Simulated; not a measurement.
# BH₃OF₂: geometry relaxation

System: BH₃OF₂.
Method: RHF/def2-SVP.

The input holds or restrains some coordinates. It belongs to a series of runs on one base structure; here: pulled along the bonds that form and break, towards end B.

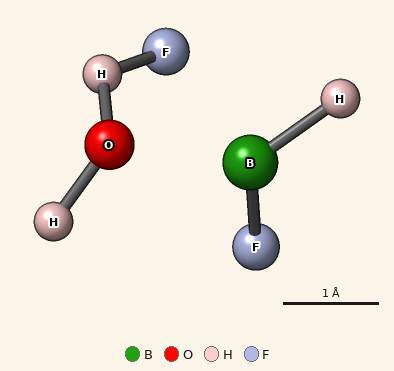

Fig. 1: The starting structure (ball-and-stick view, seen at a tilt).

Input file:
```yaml
crystal:
  periodic: [false, false, false]
  atoms:
    - { symbol: B, position_ang: [0.0, 0.0, 0.0] }
    - { symbol: O, position_ang: [0.0, 0.0, 1.76] }
    - { symbol: H, position_ang: [-0.9095, -0.2814, 2.0971] }
    - { symbol: H, position_ang: [1.0305, 0.0, -0.595] }
    - { symbol: F, position_ang: [-1.1431, 0.0, -0.66] }
    - { symbol: F, position_ang: [0.0726, 1.5356, 0.5108] }
    - { symbol: H, position_ang: [0.0505, 1.068, 1.4702] }
basis:
  gaussian: { orbitals: def2-SVP }
hamiltonian:
  xc: hf
relax:
  f_tol: 0.15
  max_steps: 25
  restrain:
    - { distance: [0, 5], at: 1.32, k: 30.0 }
    - { distance: [6, 1], at: 1.01, k: 30.0 }
    - { distance: [0, 1], at: 2.61, k: 30.0 }
    - { distance: [6, 5], at: 2.12, k: 30.0 }
output:
  orbitals: {}
```

Hardware: 1 thread of Arm Neoverse V2, 24 GiB of memory available, shared host.

Run as:
```bash
dft run input.yaml --threads 1 --pin off --max-ram 2048MiB --backend cpu --events-out ev --progress --plain --runs-dir out
```

The program's output:
```
The last accepted step is kept in [file] (removed where the run ends without a failure and the disk answers)
Engine: dft, aarch64-unknown-linux-gnu
Functional definition: HF
  exchange = exact_x
  correlation = 0
757 factors; integrals over basis functions are off by at most 4.4e-4 eV
mean field evaluation 1: about -8158.9937 eV, gradient 3.8e1 eV
mean field evaluation 2: about -8159.1120 eV, gradient 3.8e1 eV
mean field evaluation 4: about -8161.9646 eV, gradient 2.5e0 eV
mean field evaluation 8: about -8162.0012 eV, gradient 5.9e-2 eV
mean field -8162.00123963 eV, -299.9480131533 hartree, gradient 2.5e-5 eV, S^2 0.000000; 0 other end points of the search recorded, 0 dependent functions left out
the calculation of the forces begins
reference -8162.00123963 eV, -299.9480131533 hartree; 17, 17 occupied and 54, 54 virtual orbitals, 757 factors
relax step   1: F+E_penalty+E_count = -8162.00123963 eV  Δ(F+E_penalty+E_count) = +0.000e0 eV  max|allowed force component| = 4.661e0 eV/Å  E_restraint = 28.94638230 eV  max|allowed force component, restraints' pulls added| = 3.447e1 eV/Å  Δτ_max = 0.0000 Å  (35 SCF iters, accepted)
  distance B 0 - F 5 = 1.6200 Å
  distance H 6 - O 1 = 1.1078 Å
  distance B 0 - O 1 = 1.7600 Å
  distance H 6 - F 5 = 1.0675 Å
these checks for a lower state are left out or cut short: starts, cluster_reference, orbital_swaps, neighbouring_geometries, increment
757 factors; integrals over basis functions are off by at most 4.1e-4 eV
mean field evaluation 16: about -8163.1529 eV, gradient 1.1e0 eV
mean field -8163.15507247 eV, -299.9904157281 hartree, gradient 4.6e-6 eV, S^2 0.000000; 0 other end points of the search recorded, 0 dependent functions left out
the calculation of the forces begins
reference -8163.15507247 eV, -299.9904157281 hartree; 17, 17 occupied and 54, 54 virtual orbitals, 757 factors
relax step   2: F+E_penalty+E_count = -8163.15507247 eV  Δ(F+E_penalty+E_count) = -1.154e0 eV  max|allowed force component| = 4.919e0 eV/Å  E_restraint = 12.27658028 eV  max|allowed force component, restraints' pulls added| = 2.222e1 eV/Å  Δτ_max = 0.1947 Å  (40 SCF iters, accepted)
  distance B 0 - F 5 = 1.5093 Å
  distance H 6 - O 1 = 1.0744 Å
  distance B 0 - O 1 = 2.0824 Å
  distance H 6 - F 5 = 1.4128 Å
these checks for a lower state are left out or cut short: starts, cluster_reference, orbital_swaps, neighbouring_geometries, increment
757 factors; integrals over basis functions are off by at most 3.6e-4 eV
mean field -8164.34621157 eV, -300.0341892828 hartree, gradient 8.3e-5 eV, S^2 0.000000; 0 other end points of the search recorded, 0 dependent functions left out
the calculation of the forces begins
reference -8164.34621157 eV, -300.0341892828 hartree; 17, 17 occupied and 54, 54 virtual orbitals, 757 factors
relax step   3: F+E_penalty+E_count = -8164.34621157 eV  Δ(F+E_penalty+E_count) = -1.191e0 eV  max|allowed force component| = 3.547e0 eV/Å  E_restraint = 3.13687122 eV  max|allowed force component, restraints' pulls added| = 1.093e1 eV/Å  Δτ_max = 0.1948 Å  (31 SCF iters, accepted)
  distance B 0 - F 5 = 1.3771 Å
  distance H 6 - O 1 = 0.9737 Å
  distance B 0 - O 1 = 2.3412 Å
  distance H 6 - F 5 = 1.7563 Å
these checks for a lower state are left out or cut short: starts, cluster_reference, orbital_swaps, neighbouring_geometries, increment
757 factors; integrals over basis functions are off by at most 5.2e-4 eV
mean field evaluation 32: about -8164.7843 eV, gradient 1.0e0 eV
mean field -8164.78707968 eV, -300.0503908867 hartree, gradient 8.7e-5 eV, S^2 0.000000; 0 other end points of the search recorded, 0 dependent functions left out
the calculation of the forces begins
reference -8164.78707968 eV, -300.0503908867 hartree; 17, 17 occupied and 54, 54 virtual orbitals, 757 factors
relax step   4: F+E_penalty+E_count = -8164.78707968 eV  Δ(F+E_penalty+E_count) = -4.409e-1 eV  max|allowed force component| = 1.199e0 eV/Å  E_restraint = 0.15870888 eV  max|allowed force component, restraints' pulls added| = 2.640e0 eV/Å  Δτ_max = 0.1946 Å  (31 SCF iters, accepted)
  distance B 0 - F 5 = 1.2976 Å
  distance H 6 - O 1 = 0.9509 Å
  distance B 0 - O 1 = 2.5807 Å
  distance H 6 - F 5 = 2.0444 Å
these checks for a lower state are left out or cut short: starts, cluster_reference, orbital_swaps, neighbouring_geometries, increment
757 factors; integrals over basis functions are off by at most 5.2e-4 eV
mean field -8164.81625574 eV, -300.0514630871 hartree, gradient 2.7e-5 eV, S^2 0.000000; 0 other end points of the search recorded, 0 dependent functions left out
the calculation of the forces begins
reference -8164.81625574 eV, -300.0514630871 hartree; 17, 17 occupied and 54, 54 virtual orbitals, 757 factors
relax step   5: F+E_penalty+E_count = -8164.81625574 eV  Δ(F+E_penalty+E_count) = -2.918e-2 eV  max|allowed force component| = 1.636e0 eV/Å  E_restraint = 0.02874490 eV  max|allowed force component, restraints' pulls added| = 1.108e0 eV/Å  Δτ_max = 0.2000 Å  (34 SCF iters, accepted)
  distance B 0 - F 5 = 1.3160 Å
  distance H 6 - O 1 = 0.9749 Å
  distance B 0 - O 1 = 2.5954 Å
  distance H 6 - F 5 = 2.0987 Å
these checks for a lower state are left out or cut short: starts, cluster_reference, orbital_swaps, neighbouring_geometries, increment
757 factors; integrals over basis functions are off by at most 5.1e-4 eV
mean field -8164.45006126 eV, -300.0380056884 hartree, gradient 2.6e-5 eV, S^2 0.000000; 0 other end points of the search recorded, 0 dependent functions left out
the calculation of the forces begins
reference -8164.45006126 eV, -300.0380056884 hartree; 17, 17 occupied and 54, 54 virtual orbitals, 757 factors
relax step   6: F+E_penalty+E_count = -8164.45006126 eV  Δ(F+E_penalty+E_count) = +3.662e-1 eV  max|allowed force component| = 3.147e0 eV/Å  E_restraint = 0.04072795 eV  max|allowed force component, restraints' pulls added| = 2.921e0 eV/Å  Δτ_max = 0.1959 Å  (33 SCF iters, rejected (line search))
  distance B 0 - F 5 = 1.3232 Å
  distance H 6 - O 1 = 0.9815 Å
  distance B 0 - O 1 = 2.6168 Å
  distance H 6 - F 5 = 2.1630 Å
these checks for a lower state are left out or cut short: starts, cluster_reference, orbital_swaps, neighbouring_geometries, increment
757 factors; integrals over basis functions are off by at most 5.6e-4 eV
mean field -8164.86806032 eV, -300.0533668705 hartree, gradient 3.9e-6 eV, S^2 0.000000; 0 other end points of the search recorded, 0 dependent functions left out
the calculation of the forces begins
reference -8164.86806032 eV, -300.0533668705 hartree; 17, 17 occupied and 54, 54 virtual orbitals, 757 factors
relax step   7: F+E_penalty+E_count = -8164.86806032 eV  Δ(F+E_penalty+E_count) = -5.180e-2 eV  max|allowed force component| = 1.437e0 eV/Å  E_restraint = 0.02343283 eV  max|allowed force component, restraints' pulls added| = 3.082e-1 eV/Å  Δτ_max = 0.0979 Å  (35 SCF iters, accepted)
  distance B 0 - F 5 = 1.3167 Å
  distance H 6 - O 1 = 0.9717 Å
  distance B 0 - O 1 = 2.6007 Å
  distance H 6 - F 5 = 2.1189 Å
these checks for a lower state are left out or cut short: starts, cluster_reference, orbital_swaps, neighbouring_geometries, increment
757 factors; integrals over basis functions are off by at most 5.6e-4 eV
mean field evaluation 64: about -8164.6245 eV, gradient 5.1e0 eV
mean field -8164.88142684 eV, -300.0538580811 hartree, gradient 3.9e-6 eV, S^2 0.000000; 0 other end points of the search recorded, 0 dependent functions left out
the calculation of the forces begins
reference -8164.88142684 eV, -300.0538580811 hartree; 17, 17 occupied and 54, 54 virtual orbitals, 757 factors
relax step   8: F+E_penalty+E_count = -8164.88142684 eV  Δ(F+E_penalty+E_count) = -1.337e-2 eV  max|allowed force component| = 1.303e0 eV/Å  E_restraint = 0.02608810 eV  max|allowed force component, restraints' pulls added| = 8.560e-2 eV/Å  Δτ_max = 0.1000 Å  (35 SCF iters, accepted)
```

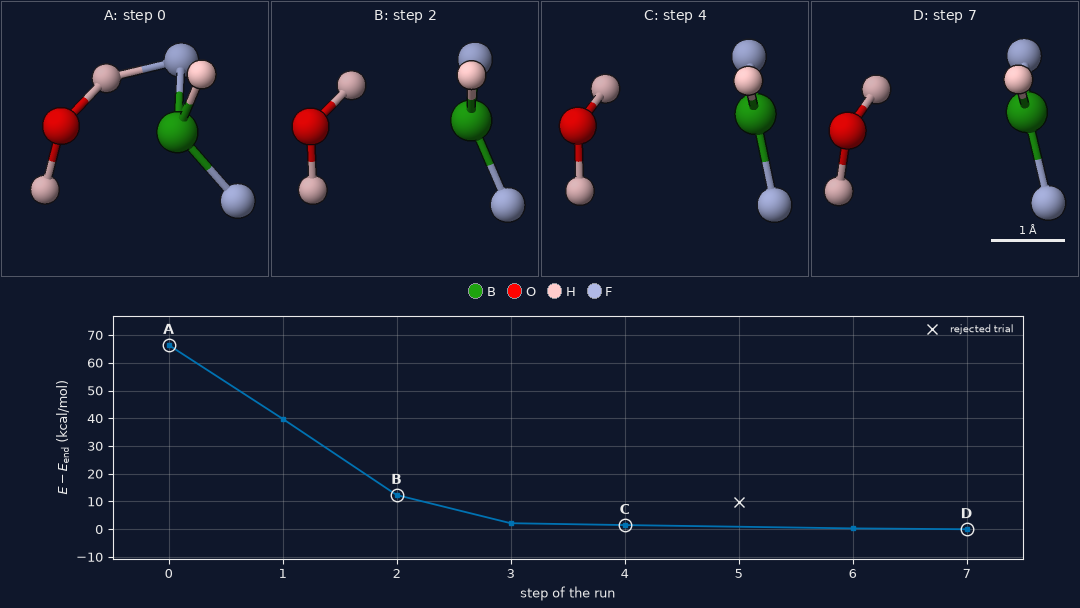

Fig. 2: Frames of the restrained relaxation (ball-and-stick view, seen at a tilt) above the curves, on which the letters mark them (the first geometry is step 0 here and step 1 in the log).

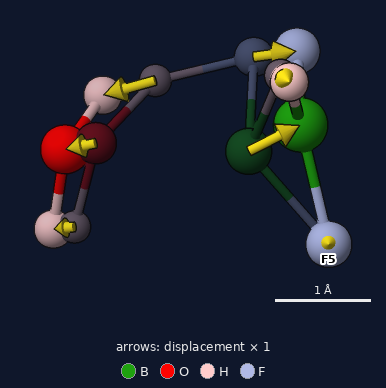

Fig. 3: Start (faint) and end (solid) with the displacements as yellow arrows, at true length (ball-and-stick view, seen at a tilt). The two geometries are laid on each other by the best rigid fit. B1 moves most after the best rigid fit: 0.62 Å. By element the largest moves are B 0.62 Å, H 0.60 Å, F 0.48 Å, O 0.35 Å. Distances before and after: F6–H7 1.068 → 2.129 Å, B1–F6 1.620 → 1.318 Å, O2–H7 1.108 → 0.969 Å, O2–H3 1.010 → 0.948 Å. Bonds break: F6–H7 (1.07 → 2.13 Å). Among the angles that change: H4–B1–F6 96.8° → 121.1°, F5–B1–F6 101.3° → 116.9°, H3–O2–H7 113.4° → 105.3°. After 7 geometry steps the energy has fallen by 66.4 kcal/mol. Largest force component: 4.7 eV/Å at the start, 1.3 eV/Å at the end. The line search rejected the trial step at point 5 (counted from 0) and went back. (Atoms are counted from 1 in the order of the input.)

```
  distance B 0 - F 5 = 1.3182 Å
  distance H 6 - O 1 = 0.9694 Å
  distance B 0 - O 1 = 2.6062 Å
  distance H 6 - F 5 = 2.1286 Å
757 factors; integrals over basis functions are off by at most 5.6e-4 eV
mean field -8164.88142684 eV, -300.0538580811 hartree, gradient 4.1e-6 eV, S^2 0.000000; 1 other end points of the search recorded, 0 dependent functions left out
the calculation of the forces begins
reference -8164.88142684 eV, -300.0538580811 hartree; 17, 17 occupied and 54, 54 virtual orbitals, 757 factors
Total energy: -8164.88142684 eV, -300.0538580811 hartree
Atom 0 at     0.068880     0.412596    -0.459463 Å, force    -0.061181     0.028534     0.141339 eV/Å
Atom 1 at    -0.046378    -0.070670     2.098949 Å, force    -0.084159     1.229643    -0.175177 eV/Å
Atom 2 at    -0.930427    -0.307638     2.344537 Å, force     0.078570    -0.002464    -0.009043 eV/Å
Atom 3 at     1.065534    -0.148570    -0.773648 Å, force    -0.001256    -0.003226     0.016724 eV/Å
Atom 4 at    -1.111266    -0.090153    -0.710330 Å, force     0.036872     0.006738    -0.007053 eV/Å
Atom 5 at     0.103897     1.629834     0.045273 Å, force     0.032319     0.043874    -0.266126 eV/Å
Atom 6 at    -0.049239     0.896801     2.037782 Å, force    -0.001165    -1.303099     0.299337 eV/Å
Dipole moment:    -0.142108     0.106240     0.119668 e Å
```

Trajectory as extended XYZ (Å, eV, eV/Å), 8 frames, from step=1 to step=8:
```
7
Properties=species:S:1:pos:R:3:forces:R:3 step=1 energy=-8162.00124
B     0.0000    0.0000    0.0000    0.2253   4.1436   1.4561
O     0.0000    0.0000    1.7600   -3.2562  -4.6610   0.0609
H    -0.9095   -0.2814    2.0971    2.7860   0.7932  -0.7447
H     1.0305    0.0000   -0.5950    0.1824  -1.6728   0.4273
F    -1.1431    0.0000   -0.6600   -0.0769  -1.5205   0.8674
F     0.0726    1.5356    0.5108    0.3219   3.4052  -3.2521
H     0.0505    1.0680    1.4702   -0.1825  -0.4877   1.1851
7
Properties=species:S:1:pos:R:3:forces:R:3 step=2 energy=-8163.15507
B     0.0156    0.1442   -0.1299   -0.4880   4.9195  -0.0093
O    -0.0083   -0.0303    1.9451   -0.4969   2.0003  -2.2033
H    -0.9167   -0.2924    2.1211    0.6948   0.5530   0.1464
H     1.0579   -0.0389   -0.6249    0.3787  -1.5771   0.2207
F    -1.1696   -0.0312   -0.6789    0.5924  -1.1337   0.9560
F     0.0784    1.5793    0.3331   -0.1294  -1.3132  -1.1945
H     0.0436    0.9916    1.6175   -0.5516  -3.4488   2.0839
7
Properties=species:S:1:pos:R:3:forces:R:3 step=3 energy=-8164.34621
B     0.0199    0.2722   -0.2626    0.0080   3.5473  -0.4802
O    -0.0069   -0.0330    2.0585    0.1204   0.7815  -0.9030
H    -0.9174   -0.2845    2.1281   -0.0322   0.2434   0.2234
H     1.0693   -0.0637   -0.6275    0.3512  -1.4606  -0.0254
F    -1.1723   -0.0494   -0.6734    0.0747  -1.0095   0.3798
F     0.0772    1.5784    0.1699   -0.2208  -0.8016  -0.3216
H     0.0312    0.9022    1.7901   -0.3013  -1.3005   1.1269
7
Properties=species:S:1:pos:R:3:forces:R:3 step=4 energy=-8164.78708
B     0.0316    0.3950   -0.4132   -0.2675  -0.5900  -0.0552
O    -0.0059   -0.0630    2.1263    0.0073   0.1956  -0.2539
H    -0.9249   -0.2857    2.1389   -0.0630   0.0021   0.1317
H     1.0833   -0.1199   -0.6225   -0.4194  -0.4312  -0.3123
F    -1.1774   -0.0827   -0.6581    0.8830  -0.0960  -0.0171
F     0.0671    1.6058    0.0519   -0.0949   1.1985   0.0999
H     0.0271    0.8726    1.9598   -0.0454  -0.2790   0.4070
7
Properties=species:S:1:pos:R:3:forces:R:3 step=5 energy=-8164.81626
B     0.0616    0.3826   -0.4522   -0.1543   0.2420   0.5884
O    -0.0100   -0.0135    2.1118   -0.3068   1.2964   0.0051
H    -0.9011   -0.3338    2.1586    0.0793   0.0233   0.1093
H     1.0601   -0.1597   -0.7867   -0.1428  -0.1958  -0.1845
F    -1.1488   -0.0851   -0.6465    0.3375  -0.1208  -0.1333
F     0.1313    1.5739    0.1023    0.0358   0.3910  -0.5506
H    -0.0920    0.9579    2.0960    0.1513  -1.6362   0.1656
7
Properties=species:S:1:pos:R:3:forces:R:3 step=6 energy=-8164.45006 accepted=F
B     0.0956    0.3422   -0.3494    0.0063   1.2716  -3.1466
O    -0.0444   -0.0433    2.2350   -0.2421   1.7671  -1.0146
H    -0.9343   -0.3493    2.3510    0.0563   0.0280   0.0783
H     1.0565   -0.1063   -0.9467   -0.2558  -0.4863   1.3124
F    -1.1077   -0.0496   -0.7224    0.2267  -0.5301   1.0593
F     0.1624    1.6179   -0.0040    0.0737  -0.3450   0.9421
H    -0.1271    0.9106    2.0195    0.1349  -1.7052   0.7691
7
Properties=species:S:1:pos:R:3:forces:R:3 step=7 energy=-8164.86806
B     0.0646    0.4020   -0.4493   -0.1709   0.0469   0.2779
O    -0.0315   -0.0583    2.1086   -0.1835   1.2816  -0.1614
H    -0.9376   -0.3055    2.2448    0.1506   0.0257   0.0309
H     1.0676   -0.1439   -0.7695   -0.0874  -0.0892  -0.0672
F    -1.1274   -0.0997   -0.6652    0.2586  -0.0117  -0.0501
F     0.1046    1.6156    0.0601    0.0279   0.1835  -0.3168
H    -0.0393    0.9119    2.0536    0.0047  -1.4367   0.2868
7
Properties=species:S:1:pos:R:3:forces:R:3 step=8 energy=-8164.88143
B     0.0689    0.4126   -0.4595   -0.0612   0.0285   0.1413
O    -0.0464   -0.0707    2.0989   -0.0842   1.2296  -0.1752
H    -0.9304   -0.3076    2.3445    0.0786  -0.0025  -0.0090
H     1.0655   -0.1486   -0.7736   -0.0013  -0.0032   0.0167
F    -1.1113   -0.0902   -0.7103    0.0369   0.0067  -0.0071
F     0.1039    1.6298    0.0453    0.0323   0.0439  -0.2661
H    -0.0492    0.8968    2.0378   -0.0012  -1.3031   0.2993
```

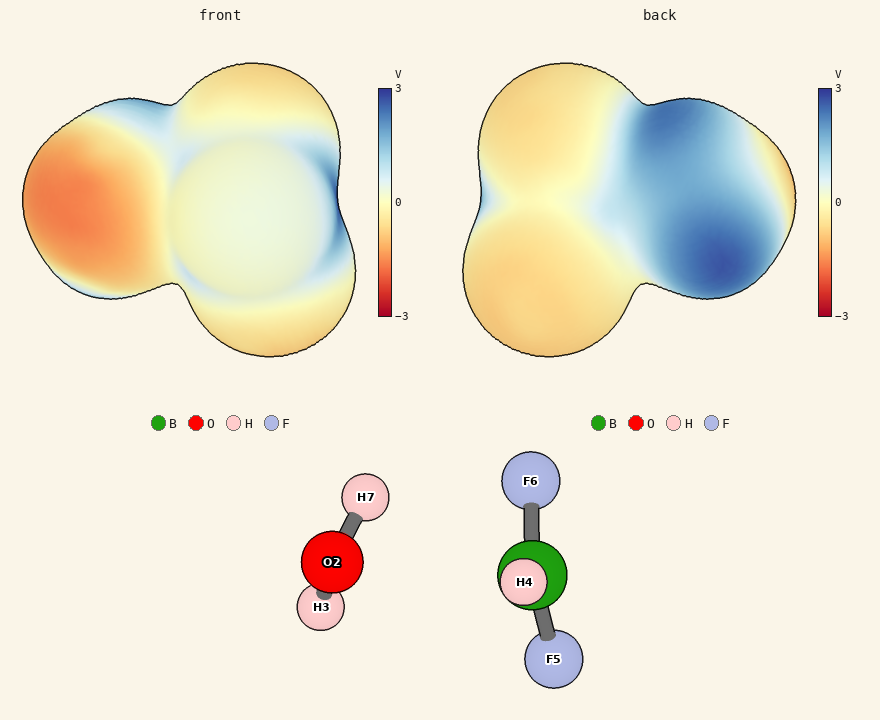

Fig. 4: The electrostatic potential painted on the density surface at 0.002 e/bohr³, seen at a tilt and from behind; the colour scale runs from red (negative) to blue (positive). The bare structure is drawn below in the same view.

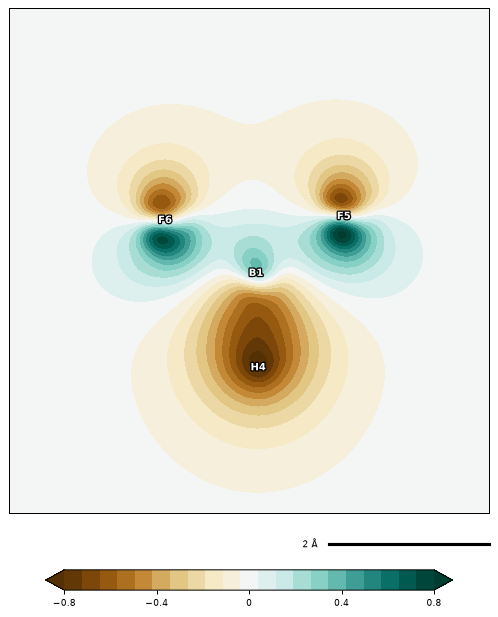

Fig. 5: The HOMO−1 on the plane of atoms F5, B1 and F6 (values in Å⁻³ᐟ²; the overall sign is arbitrary). Its weight (Hirshfeld) is mainly on H4 (35 %), B1 (30 %), F5 (10 %), F6 (10 %) and O2 (10 %). Its energy is −15.00 eV.

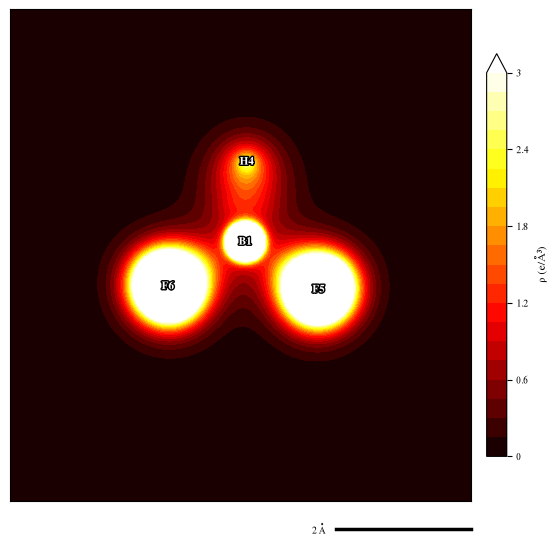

Fig. 6: Total electron density on the plane of atoms H4, B1 and F6. Atoms in the plane: B, H and F. B–F (1.31 Å): ρ at the midpoint is about 2.3 e/Å³. B–H (1.19 Å): ρ at the midpoint is about 1.3 e/Å³.

Key numbers:

- outcome: converged under the restraints of the input
- total energy: −8164.8814 eV
- mean-field energy: −8164.8814 eV
- largest force (length of the vector) at the end, held atoms and coordinates included: 1.337 eV/Å
- wall time: 7.8 s
- peak memory: 0.12 GiB
